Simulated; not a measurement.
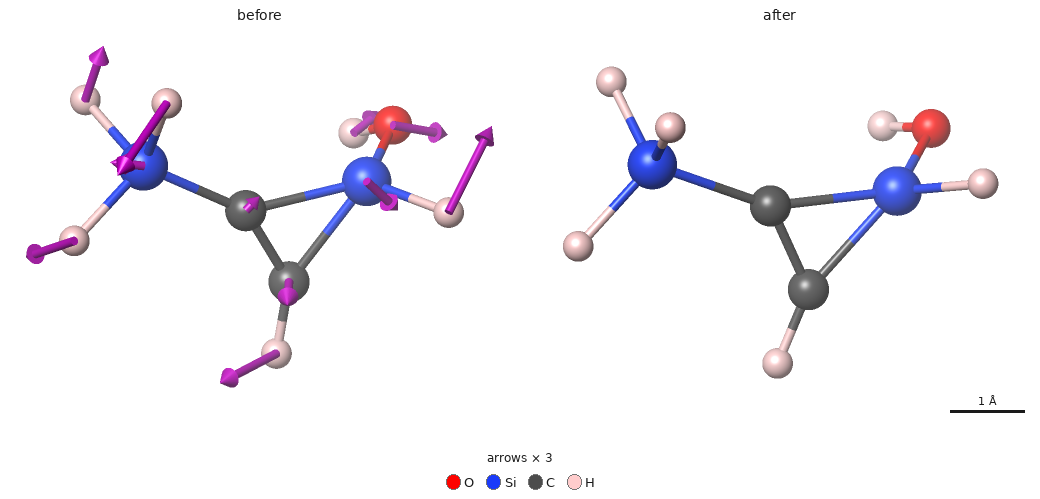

The structure of C$_{2}$H$_{6}$OSi$_{2}$ (coarse preliminary run) before (left) and after (right) a relaxation, at one scale. The purple arrows give the displacements, magnified 3 times.

A ball-and-stick model, seen at a tilt.

The start comes from a force field.

The calculation used RKS PBE-D4/def2-SVP. Settings: force threshold 0.03 eV/Å; at most 200 steps.

Question: Describe what moved and what it gained.

Answer: The atom that moves furthest after the best rigid fit is an H atom (0.49 Å). By element the largest moves are H 0.49 Å, O 0.34 Å, Si 0.27 Å, C 0.22 Å. Near-neighbour distances that change, for instance: C–Si 1.670 → 1.868 Å, O–Si 1.579 → 1.676 Å, C–Si 1.745 → 1.839 Å, C–H 1.040 → 1.105 Å. Bond angles that change, for instance: O–Si–C 110.3° → 125.6°, O–Si–H 118.3° → 104.1°, C–Si–H 110.3° → 124.4°. Among other motions, torsion angles change about C–Si by about 25°. The energy falls by 137.2 kJ/mol in 11 accepted moves (12 points after the start). The largest force component goes from 5.2 to 0.0075 eV/Å. The line search rejected the trial step at point 5 of the run, counted from 0. The forces were under the threshold at step 7 (counted from 0), but the run went on from there. Cost: 16 s on 4 threads of Arm Neoverse V1 (shared host).
